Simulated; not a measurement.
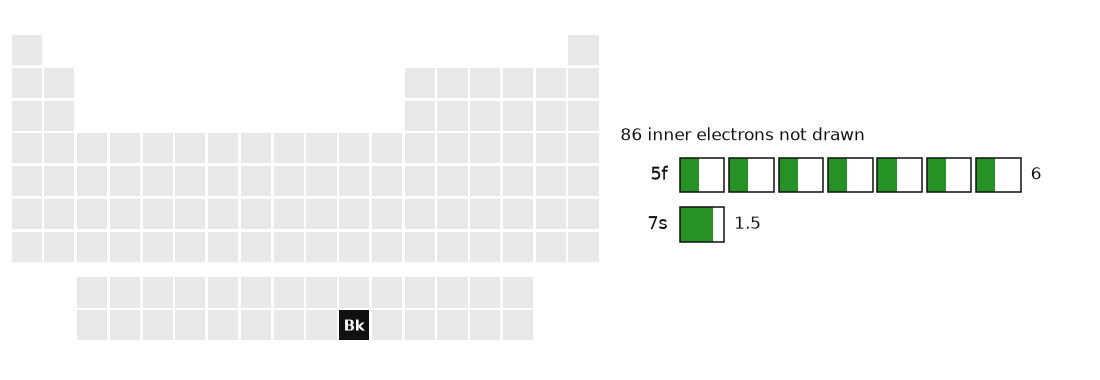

Fig. 1: Left, the place of berkelium in the periodic table; right, the outer shells as the input fills them: a box for each of the 2l + 1 orbitals, shaded by the share of the shell that is filled, with the electron count at the right.

## Run report: Bk (charge +3.5), atomic calculation

- system: Bk with charge +3.5 in the configuration [Rn] 5f6 7s1.5.
- method: scalar-relativistic Kohn-Sham, r2SCAN, spin-unpolarised, spherical densities, finite nucleus (the in-house radial solver)

### The program's output
```
1s      1   2.0000       -4860.17510959
2s      1   2.0000        -930.59395255
2p      1   6.0000        -758.47798531
3s      1   2.0000        -240.92438200
3p      1   6.0000        -193.58908556
3d      1  10.0000        -155.66017082
4s      1   2.0000         -64.96411963
4p      1   6.0000         -49.48604028
4d      1  10.0000         -34.97226039
4f      1  14.0000         -20.04448003
5s      1   2.0000         -16.20868486
5p      1   6.0000         -11.30682962
5d      1  10.0000          -6.38086859
5f      1   6.0000          -1.82548130
6s      1   2.0000          -3.67200475
6p      1   6.0000          -2.40398791
7s      1   1.5000          -1.13907647
Etot -32048.817930839552
Ekin 38547.44532837119
Encl -81746.69314674303
Eh 11668.40703144537
Exc -517.9771439130897
err 9.158340324663026e-07
it 12
```

### Orbitals

| orbital | occupation | energy (eV) | ⟨r⟩ (bohr) | outer maximum (bohr) |
| --- | --- | --- | --- | --- |
| 1s | 2 | −132252.1 | 0.01260 | 0.00736 |
| 2s | 2 | −25322.8 | 0.05283 | 0.0444 |
| 2p | 6 | −20639.2 | 0.04999 | 0.0386 |
| 3s | 2 | −6555.9 | 0.1364 | 0.126 |
| 3p | 6 | −5267.8 | 0.1419 | 0.130 |
| 3d | 10 | −4235.7 | 0.1295 | 0.107 |
| 4s | 2 | −1767.8 | 0.2937 | 0.280 |
| 4p | 6 | −1346.6 | 0.3184 | 0.302 |
| 4d | 10 | −951.644 | 0.3296 | 0.304 |
| 4f | 14 | −545.438 | 0.3214 | 0.262 |
| 5s | 2 | −441.061 | 0.6022 | 0.575 |
| 5p | 6 | −307.675 | 0.6784 | 0.640 |
| 5d | 10 | −173.632 | 0.7827 | 0.715 |
| 6s | 2 | −99.920 | 1.285 | 1.19 |
| 6p | 6 | −65.416 | 1.549 | 1.41 |
| 5f | 6 | −49.674 | 1.080 | 0.871 |
| 7s | 1.5 | −30.996 | 2.830 | 2.66 |

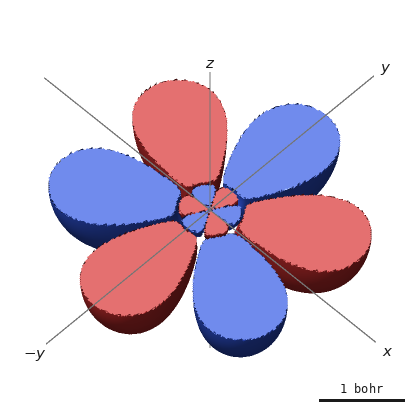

Fig. 2: One occupied orbital is shown. The surface of constant |ψ| that holds about 90 % of the electron is drawn, red where ψ is positive and blue where it is negative, with the half in front of the xy plane cut away and the cut face painted. The radial function comes from the spherical calculation and is multiplied by a real spherical harmonic; the overall sign is chosen so that the largest lobe of P(r) is positive; at the scalar-relativistic level it is the large component. It is 5f(y(3x²−y²)). It has three nodal planes that hold the z axis and 1 radial node, at r = 0.392 bohr. The outermost maximum of P² lies at 0.871 bohr, ⟨r⟩ = 1.08 bohr, 90 % of the charge lies within 1.67 bohr, and the eigenvalue is −49.7 eV, with 6 electrons in the shell.

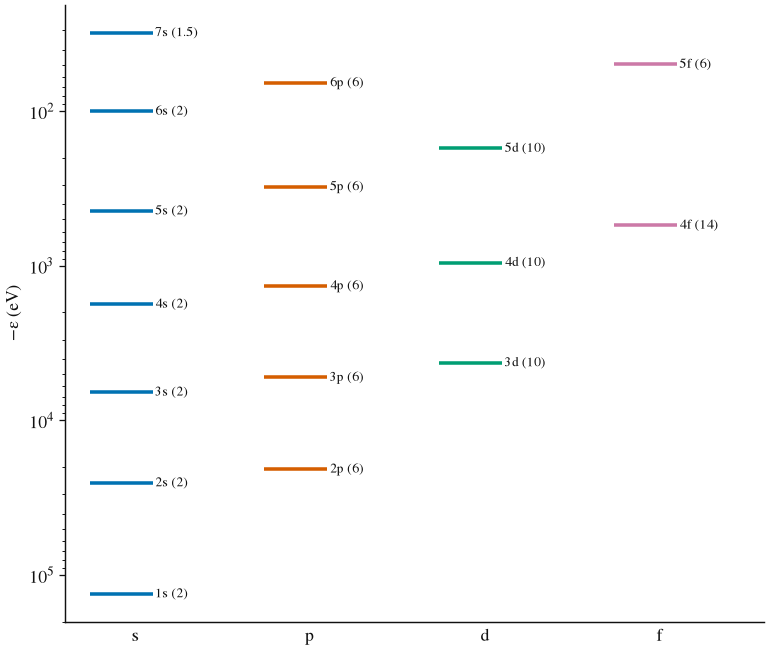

Fig. 3: All occupied levels, on a logarithmic scale of binding energy, are drawn (occupations in brackets). The highest occupied level is 7s at −31.0 eV. The highest 6 occupied levels, from the top down, are 7s (−31.0 eV), 5f (−49.7 eV), 6p (−65.4 eV), 6s (−99.9 eV), 5d (−173.6 eV), 5p (−307.7 eV).

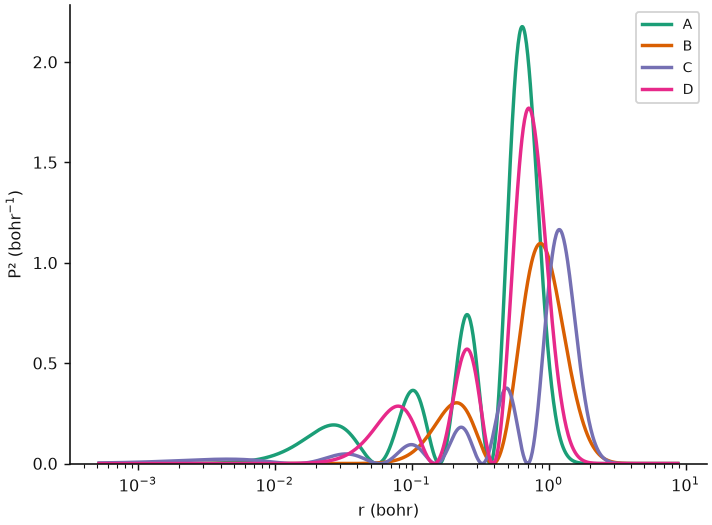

Fig. 4: The radial probability densities P² of 6s, 5d, 5f and 5p. A is 5p; B is 5f; C is 6s; D is 5d. 5p: outer maximum at 0.640 bohr, ⟨r⟩ = 0.678 bohr, 3 nodes, eigenvalue −307.7 eV; 5d: outer maximum at 0.715 bohr, ⟨r⟩ = 0.783 bohr, 2 nodes, eigenvalue −173.6 eV; 5f: outer maximum at 0.871 bohr, ⟨r⟩ = 1.08 bohr, 1 node, eigenvalue −49.7 eV; 6s: outer maximum at 1.19 bohr, ⟨r⟩ = 1.29 bohr, 5 nodes, eigenvalue −99.9 eV.

### Input
```
Z 97
configuration [Rn] 5f6 7s1.5
relativity scalar-relativistic
functional r2scan,r2scan
spin unpolarised
nucleus finite rms 5.8153 fm
c 137.035999084
```

Energies in input and log are in hartree, lengths in bohr (the nuclear radius in fm).

### Summary

| quantity | value |
| --- | --- |
| outcome | converged |
| total energy | −32048.8179 hartree |
| kinetic energy | 38547.4453 hartree |
| electron–nucleus energy | −81746.6931 hartree |
| Hartree energy | 11668.4070 hartree |
| exchange–correlation energy | −517.977144 hartree |
| radius at density 0.001 e/bohr³ | 4.10 bohr |
| SCF iterations | 12 |
| hardware | 1 CPU thread, shared host |

The run behind this took 0.17 s of wall time on one thread (processor not recorded).
